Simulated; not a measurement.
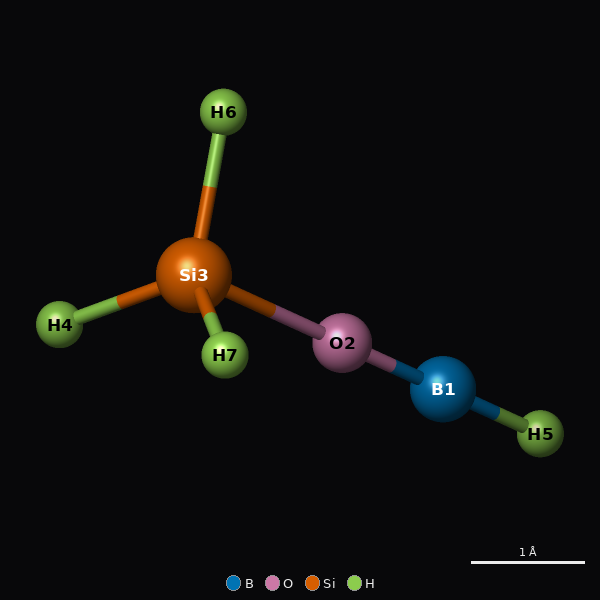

The atoms are numbered. The species has charge +1 and is a spin singlet. The geometry was computed by an optimisation with PBE0-D4/def2-TZVP. No frequency run is at hand to confirm it as a minimum.

Q: Describe the coordination of atom 2.

A: O2 has 2 neighbours (B1 at 1.22, Si3 at 1.79 Å); the arrangement is linear.

Q: Describe the coordination of atom 3.

A: Si3 has 4 neighbours (O2 at 1.79, H4 at 1.47, H6 at 1.47, H7 at 1.47 Å); the arrangement is tetrahedral.

Q: How are the neighbours of atom 1 arranged?

A: B1 has 2 neighbours (O2 at 1.22, H5 at 1.17 Å); the arrangement is linear.

Timing: the PBE0-D4/def2-TZVP run behind this (7 atoms in its input) needed 7.5 s on 2 threads of Intel Xeon Platinum 8488C. The host was shared, so the time is rough. The program was a development build.
